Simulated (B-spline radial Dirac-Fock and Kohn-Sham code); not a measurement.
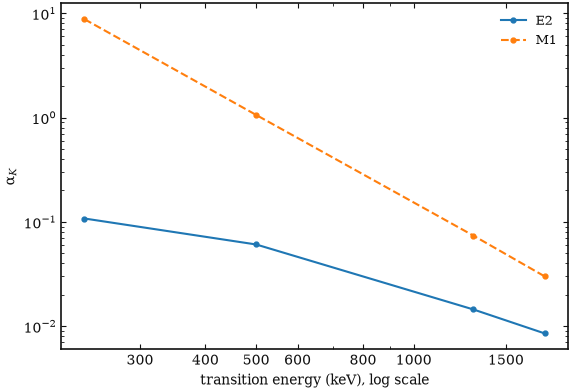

K-shell internal conversion coefficients against transition energy, at the marked points and joined by straight lines (also across edges). It refers to roentgenium (Z = 111). Level of theory: a Dirac–Hartree–Slater potential of the neutral atom, no hole, surface-current nucleus; calculated with a B-spline radial code.

How do the multipoles rank at 1300 keV?

M1 (0.0738), E2 (0.0145).
